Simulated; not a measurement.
## Geometry relaxation of C4F6

C4F6, computed with HF/6-31G*, RHF.

The geometry comes from this level: PBE0-D4/def2-TZVP. Figures and captions count atoms from 1; the log counts them from 0 in places.

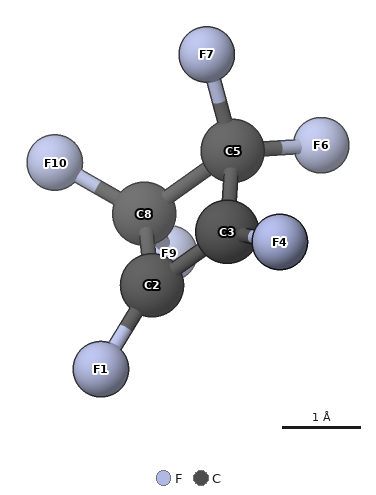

Fig. 1: The input geometry (ball-and-stick view, seen at a tilt; atoms are numbered from 1 in the order of the input).

## Key numbers

| quantity | value |
| --- | --- |
| outcome | converged |
| total energy | −748.013882 hartree |
| basis functions | 150 |
| largest force | 0.001 eV/Å |
| SCF solution under orbital rotations | stable |
| HOMO | −11.99 eV |
| LUMO | 3.84 eV |
| dipole moment | 1.20 D |
| hardware | 1 thread of Arm Neoverse V2, 128 GiB of memory available, shared host |
| wall time | 45 s |
| peak memory | 0.4 GiB |

## The input
```yaml
crystal:
  periodic: [false, false, false]
  atoms:
    - {symbol: F, position_ang: [-0.072120, -2.316230, 0.763630]}
    - {symbol: C, position_ang: [-0.087540, -1.109800, 0.277030]}
    - {symbol: C, position_ang: [-0.606330, -0.538520, -0.811440]}
    - {symbol: F, position_ang: [-1.305940, -0.957560, -1.825060]}
    - {symbol: C, position_ang: [-0.097240, 0.828870, -0.479530]}
    - {symbol: F, position_ang: [-1.021680, 1.768480, -0.236800]}
    - {symbol: F, position_ang: [0.801770, 1.353470, -1.323900]}
    - {symbol: C, position_ang: [0.512470, 0.157580, 0.799350]}
    - {symbol: F, position_ang: [0.026610, 0.614420, 1.961950]}
    - {symbol: F, position_ang: [1.849980, 0.199290, 0.874760]}
basis:
  gaussian: {orbitals: "6-31G*"}
total_charge: 0
hamiltonian: {xc: hf}
relax: {f_tol: 0.002}
output: {orbitals: {seedname: orbitals}}
```

Launched with:
```bash
dft run molecule.yaml --threads 1 --pin off --max-ram 3480MiB --events-out events.jsonl --progress --plain --runs-dir runs
```

## Log
```
The last accepted step is kept in runs//last_step.txt (removed where the run ends without a failure and the disk answers)
Functional definition: HF
  name "HF"
  exchange = exact_x
  correlation = 0
1477 factors; integrals over basis functions are off by at most 2.7e-4 eV
mean field evaluation 1: about -20348.5377 eV, gradient 5.3e1 eV
mean field evaluation 2: about -20348.6835 eV, gradient 5.4e1 eV
mean field evaluation 4: about -20354.3596 eV, gradient 5.3e0 eV
mean field evaluation 8: about -20354.4488 eV, gradient 1.3e-1 eV
mean field -20354.44883098 eV, -748.0121977977 hartree, gradient 1.8e-5 eV, S^2 0.000000; 0 other end points of the search recorded, 0 dependent functions left out
the calculation of the forces begins
reference -20354.44883098 eV, -748.0121977977 hartree; 39, 39 occupied and 111, 111 virtual orbitals, 1477 factors
relax step   1: F+E_penalty+E_count = -20354.44883098 eV  Δ(F+E_penalty+E_count) = +0.000e0 eV  max|allowed force component| = 8.807e-1 eV/Å  Δτ_max = 0.0000 Å  (35 SCF iters, accepted)
these checks for a lower state are left out or cut short: starts, cluster_reference, orbital_swaps, neighbouring_geometries, increment
1477 factors; integrals over basis functions are off by at most 2.6e-4 eV
mean field evaluation 16: about -20354.4910 eV, gradient 6.7e-4 eV
mean field -20354.49101966 eV, -748.0137482028 hartree, gradient 3.2e-5 eV, S^2 0.000000; 0 other end points of the search recorded, 0 dependent functions left out
the calculation of the forces begins
reference -20354.49101966 eV, -748.0137482028 hartree; 39, 39 occupied and 111, 111 virtual orbitals, 1477 factors
relax step   2: F+E_penalty+E_count = -20354.49101966 eV  Δ(F+E_penalty+E_count) = -4.219e-2 eV  max|allowed force component| = 2.474e-1 eV/Å  Δτ_max = 0.0159 Å  (35 SCF iters, accepted)
these checks for a lower state are left out or cut short: starts, cluster_reference, orbital_swaps, neighbouring_geometries, increment
1477 factors; integrals over basis functions are off by at most 2.6e-4 eV
mean field -20354.49464389 eV, -748.0138813910 hartree, gradient 3.2e-5 eV, S^2 0.000000; 0 other end points of the search recorded, 0 dependent functions left out
the calculation of the forces begins
reference -20354.49464389 eV, -748.0138813910 hartree; 39, 39 occupied and 111, 111 virtual orbitals, 1477 factors
relax step   3: F+E_penalty+E_count = -20354.49464389 eV  Δ(F+E_penalty+E_count) = -3.624e-3 eV  max|allowed force component| = 2.140e-2 eV/Å  Δτ_max = 0.0077 Å  (34 SCF iters, accepted)
these checks for a lower state are left out or cut short: starts, cluster_reference, orbital_swaps, neighbouring_geometries, increment
1477 factors; integrals over basis functions are off by at most 2.6e-4 eV
mean field evaluation 32: about -20354.4947 eV, gradient 1.1e-5 eV
mean field -20354.49466610 eV, -748.0138822071 hartree, gradient 1.1e-5 eV, S^2 0.000000; 0 other end points of the search recorded, 0 dependent functions left out
the calculation of the forces begins
reference -20354.49466610 eV, -748.0138822071 hartree; 39, 39 occupied and 111, 111 virtual orbitals, 1477 factors
relax step   4: F+E_penalty+E_count = -20354.49466610 eV  Δ(F+E_penalty+E_count) = -2.221e-5 eV  max|allowed force component| = 6.063e-3 eV/Å  Δτ_max = 0.0005 Å  (25 SCF iters, accepted)
these checks for a lower state are left out or cut short: starts, cluster_reference, orbital_swaps, neighbouring_geometries, increment
1477 factors; integrals over basis functions are off by at most 2.6e-4 eV
mean field -20354.49467125 eV, -748.0138823966 hartree, gradient 8.3e-5 eV, S^2 0.000000; 0 other end points of the search recorded, 0 dependent functions left out
the calculation of the forces begins
reference -20354.49467125 eV, -748.0138823966 hartree; 39, 39 occupied and 111, 111 virtual orbitals, 1477 factors
relax step   5: F+E_penalty+E_count = -20354.49467125 eV  Δ(F+E_penalty+E_count) = -5.157e-6 eV  max|allowed force component| = 2.713e-3 eV/Å  Δτ_max = 0.0006 Å  (22 SCF iters, accepted)
these checks for a lower state are left out or cut short: starts, cluster_reference, orbital_swaps, neighbouring_geometries, increment
1477 factors; integrals over basis functions are off by at most 2.6e-4 eV
mean field -20354.49467212 eV, -748.0138824284 hartree, gradient 2.7e-5 eV, S^2 0.000000; 0 other end points of the search recorded, 0 dependent functions left out
the calculation of the forces begins
reference -20354.49467212 eV, -748.0138824284 hartree; 39, 39 occupied and 111, 111 virtual orbitals, 1477 factors
relax step   6: F+E_penalty+E_count = -20354.49467212 eV  Δ(F+E_penalty+E_count) = -8.653e-7 eV  max|allowed force component| = 7.150e-4 eV/Å  Δτ_max = 0.0003 Å  (21 SCF iters, accepted)
```

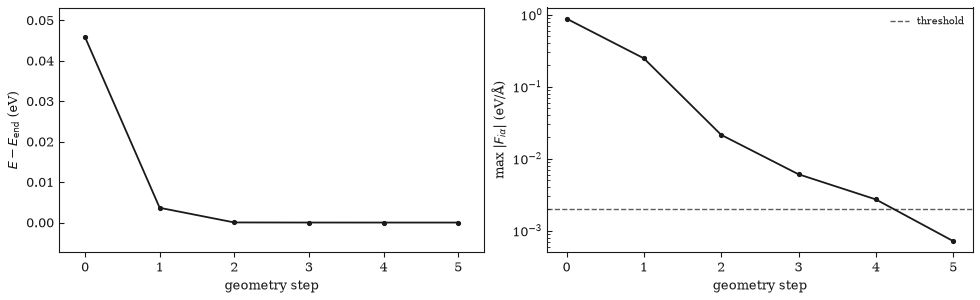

Fig. 2: Progress of the relaxation, step by step (the first geometry is step 0 here and step 1 in the log).

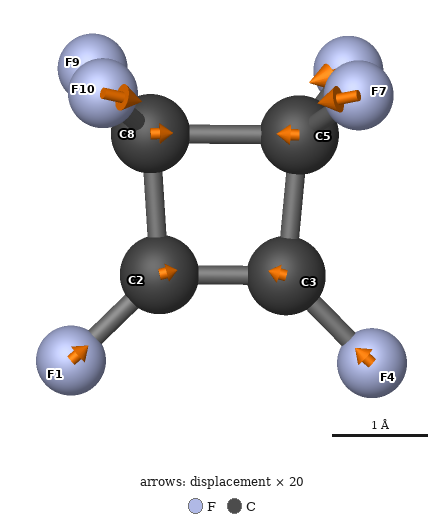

Fig. 3: The starting structure with the displacements as orange arrows, magnified 20 times (ball-and-stick view, seen at a tilt). The two geometries are laid on each other by the best rigid fit. Over 5 geometry steps the energy falls by 0.046 eV. The largest force component goes from 0.88 to 0.00072 eV/Å. The largest moves after the best rigid fit, 0.024 Å, are those of F6, F7, F9 and F10. By element the largest moves are F 0.024 Å, C 0.012 Å. Distances before and after: C5–C8 1.568 → 1.544 Å, C2–C3 1.334 → 1.315 Å, C5–F6 1.340 → 1.326 Å. (Atoms are counted from 1 in the order of the input.)

```
1477 factors; integrals over basis functions are off by at most 2.6e-4 eV
mean field -20354.49467212 eV, -748.0138824284 hartree, gradient 2.7e-5 eV, S^2 0.000000; 1 other end points of the search recorded, 0 dependent functions left out
the calculation of the forces begins
reference -20354.49467212 eV, -748.0138824284 hartree; 39, 39 occupied and 111, 111 virtual orbitals, 1477 factors
Total energy: -20354.49467212 eV, -748.0138824284 hartree
Atom 0 at    -0.072586    -2.305200     0.758456 Å, force     0.000224     0.000171     0.000307 eV/Å
Atom 1 at    -0.090286    -1.103584     0.269949 Å, force     0.000000     0.000715    -0.000253 eV/Å
Atom 2 at    -0.601749    -0.540426    -0.802972 Å, force     0.000414     0.000271     0.000573 eV/Å
Atom 3 at    -1.299476    -0.954305    -1.815254 Å, force     0.000016     0.000399    -0.000122 eV/Å
Atom 4 at    -0.092337     0.824102    -0.469540 Å, force    -0.000260    -0.000415    -0.000201 eV/Å
Atom 5 at    -1.007433     1.752719    -0.225776 Å, force     0.000220    -0.000162    -0.000376 eV/Å
Atom 6 at     0.800060     1.341269    -1.303394 Å, force    -0.000462    -0.000036     0.000045 eV/Å
Atom 7 at     0.507921     0.163180     0.789635 Å, force    -0.000126    -0.000505    -0.000098 eV/Å
Atom 8 at     0.024191     0.616857     1.938255 Å, force     0.000320    -0.000301    -0.000153 eV/Å
Atom 9 at     1.831675     0.205388     0.860631 Å, force    -0.000346    -0.000136     0.000279 eV/Å
Dipole moment:    -0.093122    -0.221223    -0.071725 e Å
```

## Trajectory as extended XYZ (Å, eV, eV/Å), 6 frames, from step=1 to step=6
```
10
Properties=species:S:1:pos:R:3:forces:R:3 step=1 energy=-20354.44883
F    -0.0721   -2.3162    0.7636    0.0020   0.2847  -0.1055
C    -0.0875   -1.1098    0.2770   -0.4272   0.4275  -0.8807
C    -0.6063   -0.5385   -0.8114    0.4028  -0.4864   0.8617
F    -1.3059   -0.9576   -1.8251    0.1628   0.1072   0.2324
C    -0.0972    0.8289   -0.4795    0.2036   0.3615   0.2022
F    -1.0217    1.7685   -0.2368    0.5364  -0.5513  -0.1161
F     0.8018    1.3535   -1.3239   -0.5028  -0.3147   0.5031
C     0.5125    0.1576    0.7994    0.1327   0.4383   0.0575
F     0.0266    0.6144    1.9620    0.2644  -0.2517  -0.6870
F     1.8500    0.1993    0.8748   -0.7746  -0.0152  -0.0675
10
Properties=species:S:1:pos:R:3:forces:R:3 step=2 energy=-20354.49102
F    -0.0737   -2.3070    0.7573    0.0051   0.0344  -0.0045
C    -0.0897   -1.1041    0.2712   -0.0748   0.0766  -0.1547
C    -0.6023   -0.5397   -0.8042    0.0716  -0.0843   0.1522
F    -1.3001   -0.9566   -1.8155    0.0178   0.0203   0.0222
C    -0.0940    0.8255   -0.4729    0.0819   0.1464   0.0815
F    -1.0122    1.7576   -0.2301    0.1697  -0.1792  -0.0335
F     0.8000    1.3451   -1.3105   -0.1580  -0.1049   0.1619
C     0.5093    0.1611    0.7928    0.0540   0.1770   0.0235
F     0.0253    0.6154    1.9461    0.0800  -0.0805  -0.2222
F     1.8374    0.2028    0.8657   -0.2474  -0.0059  -0.0265
10
Properties=species:S:1:pos:R:3:forces:R:3 step=3 energy=-20354.49464
F    -0.0732   -2.3052    0.7574    0.0041   0.0025   0.0058
C    -0.0901   -1.1030    0.2700   -0.0062  -0.0214  -0.0022
C    -0.6015   -0.5399   -0.8027   -0.0101  -0.0171  -0.0103
F    -1.2992   -0.9552   -1.8145   -0.0001   0.0070  -0.0028
C    -0.0924    0.8242   -0.4697    0.0058   0.0069   0.0071
F    -1.0074    1.7528   -0.2263   -0.0071   0.0046   0.0057
F     0.7996    1.3415   -1.3037    0.0094   0.0010  -0.0042
C     0.5080    0.1631    0.7898    0.0018   0.0112  -0.0012
F     0.0246    0.6166    1.9385   -0.0070   0.0046   0.0060
F     1.8316    0.2052    0.8611    0.0094   0.0008  -0.0039
10
Properties=species:S:1:pos:R:3:forces:R:3 step=4 energy=-20354.49467
F    -0.0730   -2.3053    0.7578    0.0026   0.0017   0.0037
C    -0.0902   -1.1034    0.2700   -0.0025  -0.0061  -0.0019
C    -0.6017   -0.5403   -0.8029   -0.0025  -0.0060  -0.0020
F    -1.2994   -0.9550   -1.8148    0.0000   0.0045  -0.0017
C    -0.0924    0.8242   -0.4696    0.0023   0.0028   0.0029
F    -1.0074    1.7529   -0.2259   -0.0020   0.0000   0.0011
F     0.8000    1.3415   -1.3034    0.0018  -0.0009  -0.0011
C     0.5080    0.1632    0.7897    0.0008   0.0046  -0.0005
F     0.0244    0.6169    1.9383   -0.0021   0.0001   0.0009
F     1.8317    0.2055    0.8608    0.0017  -0.0007  -0.0013
10
Properties=species:S:1:pos:R:3:forces:R:3 step=5 energy=-20354.49467
F    -0.0728   -2.3053    0.7582    0.0011   0.0008   0.0015
C    -0.0903   -1.1036    0.2700   -0.0013   0.0014  -0.0027
C    -0.6017   -0.5404   -0.8030    0.0013  -0.0014   0.0027
F    -1.2995   -0.9546   -1.8151    0.0000   0.0019  -0.0007
C    -0.0923    0.8241   -0.4695   -0.0008  -0.0004  -0.0011
F    -1.0074    1.7528   -0.2257    0.0003  -0.0003  -0.0004
F     0.8001    1.3413   -1.3034   -0.0005  -0.0001   0.0001
C     0.5079    0.1632    0.7896    0.0000  -0.0013   0.0005
F     0.0242    0.6169    1.9383    0.0003  -0.0004  -0.0003
F     1.8317    0.2055    0.8606   -0.0005  -0.0002   0.0002
10
Properties=species:S:1:pos:R:3:forces:R:3 step=6 energy=-20354.49467
F    -0.0726   -2.3052    0.7585    0.0002   0.0002   0.0003
C    -0.0903   -1.1036    0.2699    0.0000   0.0007  -0.0003
C    -0.6017   -0.5404   -0.8030    0.0004   0.0003   0.0006
F    -1.2995   -0.9543   -1.8153    0.0000   0.0004  -0.0001
C    -0.0923    0.8241   -0.4695   -0.0003  -0.0004  -0.0002
F    -1.0074    1.7527   -0.2258    0.0002  -0.0002  -0.0004
F     0.8001    1.3413   -1.3034   -0.0005   0.0000   0.0000
C     0.5079    0.1632    0.7896   -0.0001  -0.0005  -0.0001
F     0.0242    0.6169    1.9383    0.0003  -0.0003  -0.0002
F     1.8317    0.2054    0.8606   -0.0003  -0.0001   0.0003
```

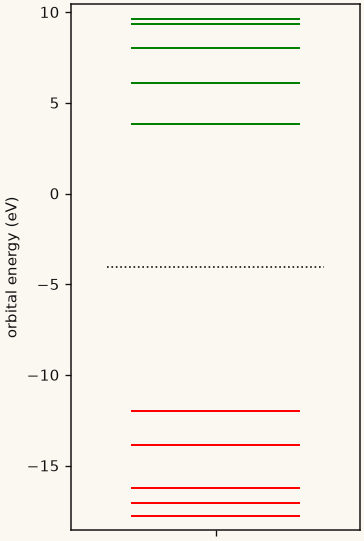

Fig. 4: Orbital energies near the frontier; the dotted line parts filled from empty levels, and levels within 0.02 eV of each other stand side by side. Highest filled −11.99 eV, lowest empty 3.84 eV, 15.83 eV apart.

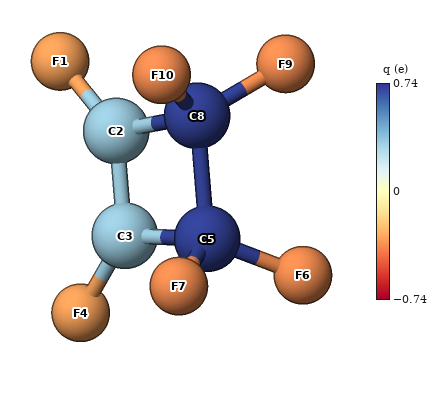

Fig. 5: Mulliken charges, as the colour of each atom (ball-and-stick view, seen at a tilt; atoms are numbered from 1 in the order of the input). By element: F −0.36 to −0.31 and C +0.33 to +0.71 e.
